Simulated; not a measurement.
# Monolayer of WTe2, 3 atoms, biaxial strain +4.0 %, part 2 of 2

unnamed code, PAW. Earlier steps stand in the parts before.

## 3. HSE06 on the final geometry

File in.yaml:

```yaml
crystal:
  lattice:
    - [3.635381, 0.000000, 0.000000]
    - [-1.817690, 3.148333, 0.000000]
    - [0.000000, 0.000000, 18.000000]
  atoms:
    - { symbol: W, position: [0.333333, 0.666667, 0.500000] }
    - { symbol: Te, position: [0.666667, 0.333333, 0.597537] }
    - { symbol: Te, position: [0.666667, 0.333333, 0.402463] }
kpoints:
  mp_grid: { grid: [6, 6, 1] }
hamiltonian:
  xc: hse06
scf:
  occupations: { method: fermi_dirac, width: 0.01 }
output:
  forces: true
  eigenvalues: true
  populations: true
  eigenstates: { kpoints: [[0, 0, 0]], e_range: [-4.0, 4.0], localisation: true }
```

Started as:

```
$ dft run in.yaml --threads 2 --pin off --max-ram 20900MiB --runs-dir r --events-out ev --progress --plain --backend cuda --devices 0, --max-vram 18GiB
```

Log:

```text
Pseudopotentials: kind: paw
Functional definition: HSE06
  parameter a = 0.25
  parameter omega = 0.11/bohr
  exchange = pbe_x - a*pbe_x_sr(omega) + a*exact_x_sr(omega)
  correlation = pbe_c
Crystal: 3 atoms, lattice volume = 206.017 Å³
Basis set: ecut = 420 eV, 3925 PW (Γ), exchange–correlation on 50×50×250 points (8 copies of the dense FFT grid, shifted against one another)
Bands: 28, of which v1, the nominal top of the filled ones, is band 23 counted from 1 (22 counted from 0)
Symmetry: 12 space group operations
Space group: P-6m2 (ITA 187), of the structure as read, at distance tolerance 5.9e-5 Å
k-points: 7 of 36 (time reversal used)
Non-local potential: W, projectors of the file, l = 0: 3, l = 1: 2, l = 2: 2, l = 3: 1
Non-local potential: Te, projectors of the file, l = 0: 2, l = 1: 2, l = 2: 2, l = 3: 2
PAW form: soft (Blöchl's): semilocal exchange-correlation on the pseudo side does not see the compensation charge
PAW frozen core: W, regenerated for the run's functional, and the local potential with it (the file was generated under x = pbe(κ = 0.804, μ = 0.2195149727645171), c = pbe(β = 0.06672455060314922))
PAW frozen core: Te, regenerated for the run's functional, and the local potential with it (the file was generated under x = pbe(κ = 0.804, μ = 0.2195149727645171), c = pbe(β = 0.06672455060314922))
PAW one-centre angular grid: W, 590 points (default); XC on 64 Gauss nodes
PAW one-centre angular grid: Te, 590 points (default); XC on 64 Gauss nodes
Initial density: superposition of atomic densities (neutral atoms: chi_scale 0, normalization atom), corrected by the library's trained network
Initial wavefunctions: pseudopotential atomic-orbital guess
Functional: x = pbe(κ = 0.804, μ = 0.2195149727645171), c = pbe(β = 0.06672455060314922), warm-up for x = pbe(κ = 0.804, μ = 0.2195149727645171) + 0.25 (exact − pbe) at short range (hse, ω = 0.20786987370883472 Å⁻¹), c = pbe(β = 0.06672455060314922); HSE06 as pw.x's `hse` composes it (authors' and Libxc's form: `xc: wpbeh`)
SCF iter   1: F=—  HF=-24344.884608 eV  |F-HF|=—  |Δ(HF+E_count)|=         —  Δρ=3.64e-3  dr2=3.91e-2  ethr=1.77e-3  ⟨swp⟩=9.6  Hψ=809  notcnv=0
preconditioner: auto → none  [insulator: Δε(μ)=0.846 eV  Ē_g=7.435 eV  σ=0.010 eV  W_gap=1.00  n_scr=42 (ndim 8)  ℏωp=11.0 eV  f_vac=0.599  D(μ)=0.00/eV (n_scr^D=0)]
SCF iter   2: F=—  HF=-24344.912762 eV  |F-HF|=—  |Δ(HF+E_count)|=   2.82e-2  Δρ=4.89e-3  dr2=2.00e-1  ethr=8.49e-5  ⟨swp⟩=5.9  Hψ=576  notcnv=0  defer=3
SCF iter   3: F=—  HF=-24344.888085 eV  |F-HF|=—  |Δ(HF+E_count)|=   2.47e-2  Δρ=1.29e-3  dr2=5.54e-3  ethr=8.49e-5  ⟨swp⟩=5.4  Hψ=538  notcnv=0  defer=1
iter 4 solved again at ethr=3.25e-7 eV; its pass at ethr=1.20e-5 eV (dr2=1.50e-4 eV) is discarded
SCF iter   4: F=—  HF=-24344.888926 eV  |F-HF|=—  |Δ(HF+E_count)|=   8.41e-4  Δρ=3.98e-4  dr2=1.36e-4  ethr=3.25e-7  ⟨swp⟩=4.1  Hψ=900  notcnv=0  defer=2
eigensolver tolerance schedule: the retry pair's looser diagonalisation over-reported the residual by 0.10 of it (diagonalisation noise at 0.10 of the residual, at the tolerance the schedule requests for it); recorded, not acted on — ethr = c·dr2/N_el stays at c = 1.0e-1
SCF iter   5: F=-24344.889116 eV  HF=-24344.889108 eV  |F-HF|=7.55e-6  |Δ(HF+E_count)|=   1.82e-4  Δρ=7.76e-5  dr2=4.80e-6  ethr=2.95e-7  ⟨swp⟩=4.1  Hψ=486  notcnv=0  defer=3
SCF 1 stopped early in 5 iterations: F = -24344.889116 eV  dr2 = 4.80e-6
Initial density: handed on by an earlier stage of this run
Initial wavefunctions: those handed on with the density
Functional: x = pbe(κ = 0.804, μ = 0.2195149727645171) + 0.25 (exact − pbe) at short range (hse, ω = 0.20786987370883472 Å⁻¹), c = pbe(β = 0.06672455060314922); HSE06 as pw.x's `hse` composes it (authors' and Libxc's form: `xc: wpbeh`)
Exchange kernel: α = 0.2500, screened, ω = 0.2079 Å⁻¹, Wigner–Seitz truncation, v(0) = 1044.8481 eV·Å³, q-mesh 6×6×1, nearest image of the exchange supercell L = 18.00 Å, pair-density grid 18×18×80, without the augmentation charges, whose exchange is taken in its separable form by FFT convolution over the k-point mesh (sized by the pseudopotential files, 24×24×125 at the most), smooth part of the [...]
Frozen-core exchange: fock
SCF iter   1: F=—  HF=-24354.698379 eV  |F-HF|=—  |Δ(HF+E_count)|=         —  Δρ=3.92e-3  dr2=6.84e-2  ethr=1.04e-7  ⟨swp⟩=13.1  Hψ=1082  notcnv=0
preconditioner: auto → none  [insulator: Δε(μ)=1.175 eV  Ē_g=8.555 eV  σ=0.010 eV  W_gap=1.00  n_scr=42 (ndim 8)  ℏωp=11.0 eV  f_vac=0.597  D(μ)=0.00/eV (n_scr^D=0)]
SCF iter   2: F=—  HF=-24354.685178 eV  |F-HF|=—  |Δ(HF+E_count)|=   1.32e-2  Δρ=1.09e-3  dr2=2.78e-3  ethr=1.04e-7  ⟨swp⟩=6.6  Hψ=875  notcnv=0  defer=2
SCF iter   3: F=—  HF=-24354.691641 eV  |F-HF|=—  |Δ(HF+E_count)|=   6.46e-3  Δρ=6.91e-4  dr2=6.95e-4  ethr=1.04e-7  ⟨swp⟩=5.9  Hψ=826  notcnv=0  defer=2
SCF iter   4: F=—  HF=-24354.691452 eV  |F-HF|=—  |Δ(HF+E_count)|=   1.89e-4  Δρ=1.85e-4  dr2=1.01e-4  ethr=1.04e-7  ⟨swp⟩=4.9  Hψ=650  notcnv=0  defer=1
SCF iter   5: F=—  HF=-24354.691597 eV  |F-HF|=—  |Δ(HF+E_count)|=   1.45e-4  Δρ=7.50e-5  dr2=4.34e-5  ethr=1.04e-7  ⟨swp⟩=5.1  Hψ=479  notcnv=0  defer=3
SCF iter   6: F=-24354.691590 eV  HF=-24354.691590 eV  |F-HF|=4.87e-8  |Δ(HF+E_count)|=   7.24e-6  Δρ=1.46e-5  dr2=1.03e-6  ethr=8.95e-8  ⟨swp⟩=3.9  Hψ=395  notcnv=0  defer=2
SCF 2 stopped early in 6 iterations: F = -24354.691590 eV  dr2 = 1.03e-6
  Residual-converged pass: ⟨swp⟩=5.0  Hψ=631  notcnv=0  max |occ|·‖R‖ = 6.3e-6 eV (tolerance 6.7e-6 eV)  dr2=1.01e-6  dr2_onsite=4.59e-8  max |Δocc| = 0.0e0
hybrid outer 1: dexx = +8.067e-3 eV, tail = 1.07e-4 eV
SCF iter   1: F=—  HF=-24354.691707 eV  |F-HF|=—  |Δ(HF+E_count)|=         —  Δρ=4.73e-5  dr2=1.39e-5  ethr=1.16e-6  ⟨swp⟩=5.0  Hψ=415  notcnv=0
preconditioner: auto → none  [insulator: Δε(μ)=1.175 eV  Ē_g=8.525 eV  σ=0.010 eV  W_gap=1.00  n_scr=42 (ndim 8)  ℏωp=11.0 eV  f_vac=0.598  D(μ)=0.00/eV (n_scr^D=0)]
SCF iter   2: F=—  HF=-24354.691705 eV  |F-HF|=—  |Δ(HF+E_count)|=   1.73e-6  Δρ=1.43e-5  dr2=5.83e-7  ethr=2.54e-8  ⟨swp⟩=3.7  Hψ=413  notcnv=0  defer=2
SCF iter   3: F=—  HF=-24354.691705 eV  |F-HF|=—  |Δ(HF+E_count)|=   4.48e-7  Δρ=4.24e-6  dr2=4.67e-8  ethr=1.04e-9  ⟨swp⟩=4.7  Hψ=517  notcnv=0  defer=2
SCF iter   4: F=—  HF=-24354.691705 eV  |F-HF|=—  |Δ(HF+E_count)|=   3.33e-9  Δρ=1.57e-6  dr2=7.45e-9  ethr=9.78e-11  ⟨swp⟩=4.4  Hψ=496  notcnv=0  defer=2
SCF iter   5: F=—  HF=-24354.691705 eV  |F-HF|=—  |Δ(HF+E_count)|=   2.29e-9  Δρ=5.16e-7  dr2=3.86e-9  ethr=1.25e-11  ⟨swp⟩=3.9  Hψ=417  notcnv=0  defer=3
SCF iter   6: F=—  HF=-24354.691705 eV  |F-HF|=—  |Δ(HF+E_count)|=   1.92e-8  Δρ=1.21e-6  dr2=1.12e-8  ethr=1.56e-12  ⟨swp⟩=5.6  Hψ=567  notcnv=0
SCF iter   7: F=-24354.691705 eV  HF=-24354.691705 eV  |F-HF|=1.20e-10  |Δ(HF+E_count)|=   1.76e-9  Δρ=1.31e-7  dr2=1.59e-10  ethr=1.56e-12  ⟨swp⟩=4.0  Hψ=462  notcnv=0
SCF 3 converged in 7 iterations: F = -24354.691705 eV  dr2 = 1.59e-10
  Residual-converged pass: ⟨swp⟩=3.0  Hψ=442  notcnv=0  max |occ|·‖R‖ = 5.4e-7 eV (tolerance 5.4e-7 eV)  dr2=1.50e-10  dr2_onsite=3.87e-12  max |Δocc| = 0.0e0
[... from here the SCF cycle lines were not kept, up to the last twenty ...]
hybrid outer 2: dexx = +6.964e-7 eV, tail = 1.54e-8 eV, Δε = 3.98e-3 eV (about 1.06e-4 eV left of the loop's levels), ΔF = 5.42e-3 eV/Å (tail 6.78e-4)
NSCF: frozen V_eff on 1 k-points
hybrid SCF converged: 2 outer / 13 inner (+5 warm-up), last move |dexx| = 6.96e-7 eV, tail = 1.54e-8 eV
Stability not checked: this state was not tested for a lower state beside it, because the functional holds exact exchange (a hybrid, or Hartree-Fock), whose exchange loop this test does not read (fock_operator; see scf.lower_state_search)
Free energy (F): -24354.691706 eV
Harris-Foulkes:  -24354.691706 eV  (|F-HF|=1.20e-10)
Internal energy: -24354.691706 eV  (E = F + TS)
E sigma→0 (E₀):  -24354.691706 eV
Fermi energy:    1.881727 eV
--- Per-component energies (eV) ---
  E_band       = -1212.314816
  E_kinetic    = 808.855767
  E_local      = -27700.119301  (includes V_loc(G=0)·N_el)
  E_nonlocal   = -620.214566
  E_hartree    = 13863.786055
  E_xc         = -411.946004
  E_vxc        = -356.212650  (∫ρ·V_xc dr)
  E_exx        = -130.848131  (= α·E_x^exact, valence–valence)
  E_paw        = -17869.497157  (= ΣΔE_a)
  E_vpaw       = -810.498580  (= ΣTr[D̂ρ^β])
  E_aug_tail   = -0.000461  (compensation charges beyond the density's cutoff)
  E_ewald      = 7708.576349
  E_core_change = -3.284257  (= ΣΔE_core)
  E_smearing   = -0.000000  (= −TS)
  E_closure    = -0.000000  (closes the sum)
  Σ components = -24354.691706   (vs F -24354.691706, Δ=0.00e0)
--- Forces (eV/Å), atoms counted from 1 ---
  atom   1  W      0.00000000     0.00000000     0.00000000
  atom   2  Te    -0.00000000    -0.00000000    -0.03610526
  atom   3  Te    -0.00000000    -0.00000000     0.03610526
  max |Σ_I F_I| component: 6.71e-17 eV/Å
--- Band table (eV; the first three rows and the last of 7) ---
  k-point 0: bands = ["-76.5464", "-39.3907", "-39.3907", "-39.3639", "-37.8016", "-37.8016", "-37.7877", "-37.7877", "-37.7313", "-37.7313", "-37.7177", "-37.7177", "-37.7175", "-37.7031", "-12.9127", "-11.4441", "-4.7300", "-1.1054", "-1.1054", "-0.5632", "0.0104", "0.0104", "1.0180", "4.7319", "4.7319", "5.0897", "5.0897", "5.7589"]
  k-point 1: bands = ["-76.5454", "-39.4155", "-39.3989", "-39.3691", "-37.7975", "-37.7962", "-37.7908", "-37.7859", "-37.7318", "-37.7267", "-37.7236", "-37.7151", "-37.7130", "-37.7010", "-12.5092", "-11.2037", "-4.2799", "-2.0825", "-1.4088", "-0.7745", "-0.5141", "0.1405", "0.7823", "3.8634", "4.0786", "4.4104", "5.2110", "6.3106"]
  k-point 2: bands = ["-76.5435", "-39.4653", "-39.4153", "-39.3789", "-37.7977", "-37.7893", "-37.7882", "-37.7818", "-37.7328", "-37.7313", "-37.7147", "-37.7104", "-37.7067", "-37.6968", "-11.5015", "-10.6208", "-4.1255", "-3.1325", "-2.8904", "-1.3116", "-0.3633", "-0.0581", "0.1137", "3.4967", "3.5464", "4.7179", "5.7895", "6.5821"]
  k-point 6: bands = ["-76.5420", "-39.4787", "-39.4501", "-39.3861", "-37.7928", "-37.7912", "-37.7886", "-37.7755", "-37.7380", "-37.7365", "-37.7049", "-37.7034", "-37.7011", "-37.6942", "-10.4791", "-10.0414", "-4.2042", "-3.8661", "-3.1330", "-2.3731", "-2.0980", "-0.6981", "1.2946", "2.4688", "4.1644", "4.6362", "6.3762", "6.4990"]
--- Löwdin populations: 3 sites ---
  site symbol       q [e]
     0      W     13.8204
     1     Te     15.9588
     2     Te     15.9588
  spilling = 0.005696 (of n_electrons = 46.000000)
```

It took 11 s on 1 × NVIDIA H100 80GB HBM3 with 2 threads of AMD EPYC 7R13, shared host; peak host memory 1.5 GiB.

Spacing of the frontier levels at a 6×6×1 mesh: 1.17 eV (1.295 to 2.469 eV).

Forces by HSE06 reach 0.04 eV/Å at most on these atoms (on Te2).

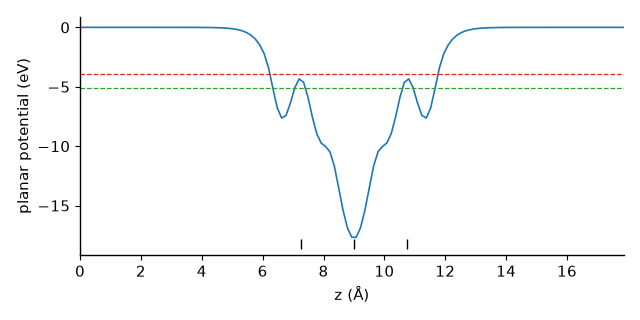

Planar mean of the electrostatic potential energy along c, from the vacuum level; ticks mark the atoms, dashed lines the top filled and lowest empty levels.

The top filled level lies 5.14 eV and the lowest empty level 3.96 eV below the vacuum level.

## 4. r²SCAN on the same atoms

Changes to in.yaml since step 3:

```diff
@@ -12,3 +12,3 @@
 hamiltonian:
-  xc: hse06
+  xc: r2scan
 scf:
```

Started as:

```
$ dft run in.yaml --threads 2 --pin off --max-ram 20900MiB --runs-dir r --events-out ev --progress --plain --backend cuda --devices 0, --max-vram 18GiB
```

Log:

```text
Pseudopotentials: kind: paw
Functional definition: r2SCAN
  parameter k0 = 0.174
  parameter k1 = 0.065
  parameter a1 = 4.9479
  exchange = r2scan_x(k0 = k0, k1 = k1, a1 = a1)
  correlation = r2scan_c
Crystal: 3 atoms, lattice volume = 206.017 Å³
Basis set: ecut = 500 eV, 5273 PW (Γ), exchange–correlation on 108×108×540 points (64 copies of the dense FFT grid, shifted against one another)
Bands: 28, of which v1, the nominal top of the filled ones, is band 23 counted from 1 (22 counted from 0)
Symmetry: 12 space group operations
Space group: P-6m2 (ITA 187), of the structure as read, at distance tolerance 5.9e-5 Å
k-points: 7 of 36 (time reversal used)
Non-local potential: W, projectors of the file, l = 0: 3, l = 1: 2, l = 2: 2, l = 3: 1
Non-local potential: Te, projectors of the file, l = 0: 2, l = 1: 2, l = 2: 2, l = 3: 2
PAW form: soft (Blöchl's): semilocal exchange-correlation on the pseudo side does not see the compensation charge
PAW frozen core: W, regenerated for the run's functional (the file was generated under x = pbe(κ = 0.804, μ = 0.2195149727645171), c = pbe(β = 0.06672455060314922))
PAW frozen core: Te, regenerated for the run's functional (the file was generated under x = pbe(κ = 0.804, μ = 0.2195149727645171), c = pbe(β = 0.06672455060314922))
PAW one-centre angular grid: W, 590 points (default); XC on 160 Gauss nodes
PAW one-centre angular grid: Te, 590 points (default); XC on 160 Gauss nodes
Initial density: superposition of atomic densities (neutral atoms: chi_scale 0, normalization atom), corrected by the library's trained network
Initial wavefunctions: pseudopotential atomic-orbital guess
Functional: x = r2scan, c = r2scan; τ floored in thin density (d = 2e-4 eV/Å³)
SCF iter   1: F=—  HF=-24387.049684 eV  |F-HF|=—  |Δ(HF+E_count)|=         —  Δρ=3.29e-3  dr2=1.18e-2  dr2_τ=3.55e-2  ethr=1.77e-3  ⟨swp⟩=10.4  Hψ=1041  notcnv=0
preconditioner: auto → Resta (q_TF=auto, 2.125 Å⁻¹)  ε∞=3.0  [insulator: Δε(μ)=0.866 eV  Ē_g=7.812 eV  σ=0.010 eV  W_gap=1.00  n_scr=42 (ndim 8)  ℏωp=11.0 eV  f_vac=0.600  D(μ)=0.00/eV (n_scr^D=0)  ε∞_Penn≈3.0  vacuum switching on, ρ_ref=4.4e-3 e/Å³]
SCF iter   2: F=—  HF=-24387.094816 eV  |F-HF|=—  |Δ(HF+E_count)|=   4.51e-2  Δρ=1.92e-3  dr2=5.97e-3  dr2_τ=3.95e-4  ethr=2.56e-5  ⟨swp⟩=3.1  Hψ=497  notcnv=0  defer=7
SCF iter   3: F=—  HF=-24387.099668 eV  |F-HF|=—  |Δ(HF+E_count)|=   4.85e-3  Δρ=1.16e-3  dr2=2.90e-3  dr2_τ=3.80e-4  ethr=1.30e-5  ⟨swp⟩=3.0  Hψ=294  notcnv=0  defer=7
SCF iter   4: F=—  HF=-24387.101418 eV  |F-HF|=—  |Δ(HF+E_count)|=   1.75e-3  Δρ=2.61e-4  dr2=7.81e-5  dr2_τ=6.75e-6  ethr=6.31e-6  ⟨swp⟩=2.9  Hψ=294  notcnv=0  defer=7
SCF iter   5: F=—  HF=-24387.101702 eV  |F-HF|=—  |Δ(HF+E_count)|=   2.84e-4  Δρ=4.95e-5  dr2=6.81e-6  dr2_τ=2.06e-7  ethr=1.70e-7  ⟨swp⟩=2.7  Hψ=376  notcnv=0  defer=7
SCF iter   6: F=—  HF=-24387.101736 eV  |F-HF|=—  |Δ(HF+E_count)|=   3.46e-5  Δρ=1.22e-5  dr2=7.77e-7  dr2_τ=1.99e-8  ethr=1.48e-8  ⟨swp⟩=3.1  Hψ=316  notcnv=0  defer=7
SCF iter   7: F=-24387.101738 eV  HF=-24387.101738 eV  |F-HF|=1.58e-7  |Δ(HF+E_count)|=   1.58e-6  Δρ=3.93e-6  dr2=5.21e-8  dr2_τ=3.25e-9  ethr=2.17e-10  ⟨swp⟩=11.3  Hψ=1100  notcnv=0
SCF 1 converged in 7 iterations: F = -24387.101738 eV  dr2 = 5.21e-8
NSCF: frozen V_eff on 1 k-points
SCF converged after 7 iterations
Free energy (F): -24387.101738 eV
Harris-Foulkes:  -24387.101738 eV  (|F-HF|=1.58e-7)
Internal energy: -24387.101738 eV  (E = F + TS)
E sigma→0 (E₀):  -24387.101738 eV
Fermi energy:    1.906136 eV
--- Per-component energies (eV) ---
  E_band       = -1155.058388
  E_kinetic    = 811.429524
  E_local      = -27711.525615  (includes V_loc(G=0)·N_el)
  E_nonlocal   = -617.545422
  E_hartree    = 13867.949834
  E_xc         = -478.466667
  E_vxc        = -482.145705  (∫ρ·V_xc dr)
  E_paw        = -17967.501390  (= ΣΔE_a)
  E_vpaw       = -918.375108  (= ΣTr[D̂ρ^β])
  E_aug_tail   = -0.000113  (compensation charges beyond the density's cutoff)
  E_vtau       = 27.233122  (kinetic-family band-sum trace: ∫τ·v_τ [+ j·A + Jᵃ·Aᵃ] dr)
  E_ewald      = 7708.576349
  E_core_change = -0.018238  (= ΣΔE_core)
  E_smearing   = -0.000000  (= −TS)
  E_closure    = 0.000000  (closes the sum)
  Σ components = -24387.101738   (vs F -24387.101738, Δ=0.00e0)
--- Forces (eV/Å), atoms counted from 1 ---
  atom   1  W      0.00000000     0.00000000     0.00000000
  atom   2  Te    -0.00000000    -0.00000000     0.15404748
  atom   3  Te    -0.00000000    -0.00000000    -0.15404748
  max |Σ_I F_I| component: 3.24e-17 eV/Å
--- Band table (eV; the first three rows and the last of 7) ---
  k-point 0: bands = ["-74.3802", "-38.0074", "-38.0074", "-37.9533", "-36.0153", "-36.0153", "-36.0031", "-36.0031", "-35.9516", "-35.9516", "-35.9430", "-35.9430", "-35.9373", "-35.9229", "-11.9468", "-10.5536", "-4.1559", "-0.7173", "-0.7173", "-0.2411", "0.2641", "0.2641", "1.2260", "4.4590", "4.4590", "4.8039", "4.8039", "5.9933"]
  k-point 1: bands = ["-74.3795", "-38.0249", "-38.0130", "-37.9567", "-36.0112", "-36.0106", "-36.0059", "-36.0009", "-35.9519", "-35.9485", "-35.9470", "-35.9409", "-35.9337", "-35.9208", "-11.5668", "-10.3245", "-3.7410", "-1.6346", "-1.0442", "-0.4238", "-0.2223", "0.4170", "1.0163", "3.6796", "3.8914", "4.1659", "4.8998", "6.5345"]
  k-point 2: bands = ["-74.3783", "-38.0597", "-38.0239", "-37.9635", "-36.0120", "-36.0034", "-36.0032", "-35.9960", "-35.9531", "-35.9526", "-35.9405", "-35.9371", "-35.9275", "-35.9165", "-10.6179", "-9.7701", "-3.5715", "-2.6689", "-2.4332", "-0.9581", "-0.0515", "0.2151", "0.4056", "3.2984", "3.3326", "4.5293", "5.4351", "6.4353"]
  k-point 6: bands = ["-74.3773", "-38.0645", "-38.0534", "-37.9685", "-36.0067", "-36.0052", "-36.0023", "-35.9907", "-35.9580", "-35.9560", "-35.9327", "-35.9305", "-35.9242", "-35.9138", "-9.6567", "-9.2232", "-3.6673", "-3.3217", "-2.6618", "-1.9506", "-1.6980", "-0.3588", "1.4581", "2.3542", "3.9553", "4.3337", "6.0283", "6.3093"]
--- Löwdin populations: 3 sites ---
  site symbol       q [e]
     0      W     13.8391
     1     Te     15.9590
     2     Te     15.9590
  spilling = 0.005280 (of n_electrons = 46.000000)
```

Wall time 2.8 s (1 × NVIDIA H100 80GB HBM3 with 2 threads of AMD EPYC 7R13, shared host); peak host memory 1.3 GiB.

Top filled level 1.458 eV, lowest empty level 2.354 eV: 0.90 eV apart at a 6×6×1 mesh.

On these atoms r²SCAN leaves forces up to 0.15 eV/Å (on Te2), as they were relaxed at another level of theory (and may have been on other k points).

The top filled level lies 4.97 eV and the lowest empty level 4.08 eV below the vacuum level.

## 5. Outcome

What follows sums up all 2 parts.

```
             level         time  k points  top filled to lowest empty (eV)  top filled below vacuum (eV)  energy (eV/atom)
PBEsol, relaxation   12 s (GPU)     9×9×1                             0.81                          4.92        -8019.8897
             HSE06   11 s (GPU)     6×6×1                             1.17                          5.14        -8118.2306
            r²SCAN  2.8 s (GPU)     6×6×1                             0.90                          4.97        -8129.0339
```

```
     quantity                             value
   relaxation  4 recorded steps, 0.04 eV gained
largest shift     0.05 Å (Te3 and others alike)
```

**In words.** Relaxation gains 0.04 eV, with shifts up to 0.05 Å (Te3 and others alike). At the same k points, r²SCAN gives a spacing 0.28 eV smaller than the 1.17 eV of HSE06. Rows on different k points differ by sampling as well as by level. Exact exchange costs time: HSE06 ran about 4 times as long as r²SCAN on the same kind of device. No spin–orbit coupling is included; with elements this heavy it would shift the edges.
